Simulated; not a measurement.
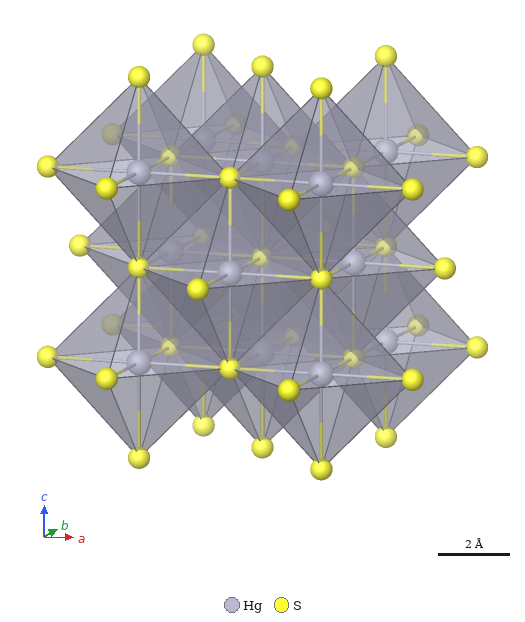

Fig. 1: The structure (polyhedral view of the cell 4 times as large as that of the calculation, set on its symmetry axes, seen slightly off an axis; polyhedra are completed across the faces of the cell). An atom can appear more than once, as a periodic image.

**Run report: HgS, single-point calculation**

- system: HgS (2 atoms in the cell)
- method: DFT, PBE, plane waves, PAW, no spin polarisation

The structure was built on a prototype by a generator. The geometry comes from this level: r2SCAN. It belongs to a series of runs on one base structure; here: crystal.symmetry.detect = False.

Input:
```yaml
crystal:
  lattice:
    - [0.0, 2.7573210706, 2.7573210706]
    - [2.7573210706, 0.0, 2.7573210706]
    - [2.7573210706, 2.7573210706, 0.0]
  atoms:
    - { symbol: Hg, position: [0.0, 0.0, 0.0] }
    - { symbol: S, position: [0.5, 0.5, 0.5] }
  symmetry: { detect: false }
kpoints:
  mp_grid: { grid: [6, 6, 6] }
hamiltonian:
  xc: pbe
scf:
  occupations: { method: fermi_dirac, width: 0.02 }
  n_extra_bands: 4
output:
  forces: true
  stress: true
  eigenvalues: true
```

Run on 4 threads of Arm Neoverse V1, 112 GiB of memory available, shared host.

Launch command:
```bash
dft run input.yaml --threads 4 --pin off --max-ram 3686MiB --backend cpu --events-out ev --progress --plain --runs-dir out
```

What the program printed:
```
scf.n_extra_bands = 4 over 13 filled bands (N_el = 26.0): the run solves 17 bands
Engine: dft, aarch64-unknown-linux-gnu
Pseudopotentials: kind: paw
Pseudopotential: Hg, paw, valence charge 20, recommended cutoff 420 eV (normal), Hg.paw
Pseudopotential: S, paw, valence charge 6, recommended cutoff 420 eV (normal), S.paw
Functional definition: PBE
  parameter kappa = 0.804
  parameter beta = 0.06672455060314922
  exchange = pbe_x(kappa = kappa, mu = beta*pi^2/3)
  correlation = pbe_c(beta = beta)
Crystal: 2 atoms, lattice volume = 41.927 Å³
Basis set: ecut = 420 eV, 869 PW (Γ), exchange–correlation on 54×54×54 points (8 copies of the dense FFT grid, shifted against one another)
Bands: 17, of which v1, the nominal top of the filled ones, is band 13 counted from 1 (12 counted from 0)
Symmetry: 1 space group operations
k-points: 112 of 216 (time reversal used)
Non-local potential: Hg, projectors of the file, l = 0: 3, l = 1: 2, l = 2: 2, l = 3: 1
Non-local potential: S, projectors of the file, l = 0: 2, l = 1: 2, l = 2: 2
PAW form: soft (Blöchl's): semilocal exchange-correlation on the pseudo side does not see the compensation charge
PAW one-centre angular grid: Hg, 590 points (default); XC on 64 Gauss nodes
PAW one-centre angular grid: S, 110 points (default); XC on 64 Gauss nodes
Initial density: superposition of atomic densities (neutral atoms: chi_scale 0, normalization atom), corrected by the library's trained network
Initial wavefunctions: pseudopotential atomic-orbital guess
Functional: x = pbe(κ = 0.804, μ = 0.2195149727645171), c = pbe(β = 0.06672455060314922)
SCF iter   1: F=—  HF=-14715.413536 eV  |F-HF|=—  |Δ(HF+E_count)|=         —  Δρ=1.92e-3  dr2=1.92e-3  ethr=1.77e-3  ⟨swp⟩=5.7  Hψ=9295  notcnv=0
preconditioner: auto → none  [insulator: Δε(μ)=0.133 eV  Ē_g=11.416 eV  σ=0.020 eV  W_gap=0.84  n_scr=14 (ndim 8)  ℏωp=24.3 eV  f_vac=0.007  D(μ)=1.75/eV (n_scr^D=14)  ε∞_Penn≈5.5]
SCF iter   2: F=—  HF=-14715.414070 eV  |F-HF|=—  |Δ(HF+E_count)|=   5.34e-4  Δρ=8.32e-4  dr2=3.91e-4  ethr=7.39e-6  ⟨swp⟩=2.2  Hψ=3967  notcnv=0
SCF iter   3: F=—  HF=-14715.414031 eV  |F-HF|=—  |Δ(HF+E_count)|=   3.90e-5  Δρ=3.28e-4  dr2=3.18e-5  ethr=1.51e-6  ⟨swp⟩=2.0  Hψ=2721  notcnv=0
SCF iter   4: F=—  HF=-14715.414035 eV  |F-HF|=—  |Δ(HF+E_count)|=   4.26e-6  Δρ=7.17e-5  dr2=1.47e-6  ethr=1.22e-7  ⟨swp⟩=2.1  Hψ=3106  notcnv=0
iter 5 did not close the SCF: its close was put off for the readings that it lacked (scf_convergence_deferred on its scf_iter line)
SCF iter   5: F=-14715.414036 eV  HF=-14715.414036 eV  |F-HF|=5.25e-9  |Δ(HF+E_count)|=   6.21e-7  Δρ=1.10e-5  dr2=3.07e-8  ethr=5.67e-9  ⟨swp⟩=2.8  Hψ=2915  notcnv=0
SCF iter   6: F=-14715.414036 eV  HF=-14715.414036 eV  |F-HF|=6.49e-10  |Δ(HF+E_count)|=   1.81e-8  Δρ=1.14e-6  dr2=1.31e-10  ethr=1.18e-10  ⟨swp⟩=2.0  Hψ=6517  notcnv=0
SCF 1 converged in 6 iterations: F = -14715.414036 eV  dr2 = 1.31e-10
  greatest PAW one-centre occupation: 1.000 electrons in one spin orbital (limit 2), on the Hg atom at site 0 (counted from 0), in its partial waves of l = 0
```

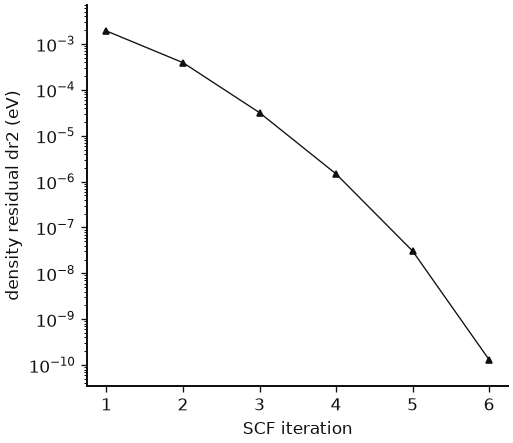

Fig. 2: Convergence of the self-consistent field: density residual dr2 against the SCF iteration. The residual falls at every step.

```
SCF converged after 6 iterations
Free energy (F): -14715.414036 eV
Harris-Foulkes:  -14715.414036 eV  (|F-HF|=6.49e-10)
Internal energy: -14715.411402 eV  (E = F + TS)
E sigma→0 (E₀):  -14715.412719 eV
Entropy (-TS):   -0.002634 eV (-1.317 meV/atom)
Fermi energy:    11.036513 eV
--- Per-component energies (eV) ---
  E_band       = -423.963268
  E_kinetic    = 708.774716
  E_local      = -2987.243381  (includes V_loc(G=0)·N_el)
  E_nonlocal   = 102.647083
  E_hartree    = 1272.985258
  E_xc         = -316.601538
  E_vxc        = -348.579530  (∫ρ·V_xc dr)
  E_paw        = -10544.657527  (= ΣΔE_a)
  E_vpaw       = -445.533372  (= ΣTr[D̂ρ^β])
  E_aug_tail   = 0.000923  (compensation charges beyond the density's cutoff)
  E_ewald      = -2951.316935
  E_smearing   = -0.002634  (= −TS)
  E_closure    = 0.000000  (closes the sum)
  Σ components = -14715.414036   (vs F -14715.414036, Δ=0.00e0)
--- Forces (eV/Å), atoms counted from 1 ---
  atom   1  Hg     0.00000004    -0.00000004    -0.00000044
  atom   2  S     -0.00000005     0.00000003     0.00000041
  max |Σ_I F_I| component: 2.55e-8 eV/Å
--- Stress (GPa, compression-positive) ---
        2.348649      -0.000001      -0.000001
       -0.000001       2.348644      -0.000001
       -0.000001      -0.000001       2.348642
  P = ⅓ Tr σ = 2.3486 GPa (23.486 kbar)
--- Band table (eV; the first three rows and the last of 112) ---
  k-point 0: bands = ["-103.2819", "-51.7564", "-51.7564", "-51.7564", "-2.4758", "4.5923", "4.5923", "4.5923", "4.6010", "4.6010", "9.6141", "9.6141", "9.6141", "10.1592", "20.4726", "20.4726", "20.4726"]
  k-point 1: bands = ["-103.2819", "-51.7569", "-51.7565", "-51.7565", "-2.2273", "4.4250", "4.4250", "4.5061", "4.6785", "4.6785", "7.6548", "9.9620", "9.9620", "12.2319", "18.1814", "19.3281", "19.3281"]
  k-point 2: bands = ["-103.2819", "-51.7579", "-51.7566", "-51.7566", "-1.6290", "4.0511", "4.1198", "4.1198", "4.8555", "4.8555", "6.2788", "10.6820", "10.6820", "13.8365", "16.2286", "17.3103", "17.3103"]
  k-point 111: bands = ["-103.2819", "-51.7585", "-51.7567", "-51.7567", "-1.2465", "3.5867", "3.9839", "3.9839", "4.9479", "4.9479", "5.9666", "11.0838", "11.0838", "14.0224", "15.9055", "16.4574", "16.4574"]
```

Key numbers:

- outcome: converged
- space group (tolerance 0.01 Å): Fm-3m (225)
- electrons treated: 26
- free energy: −14715.4140 eV
- Fermi energy: 11.037 eV
- band gap: none (metallic)
- pressure: 2.35 GPa
- largest force (length of the vector): under 0.001 eV/Å
- wall time: 1.8 s (CPU time 6.7 s)
- peak memory: 0.39 GiB

Settings chosen away from the usual ones: crystal.symmetry.detect = False. Spin–orbit coupling is left out, which matters for Hg.
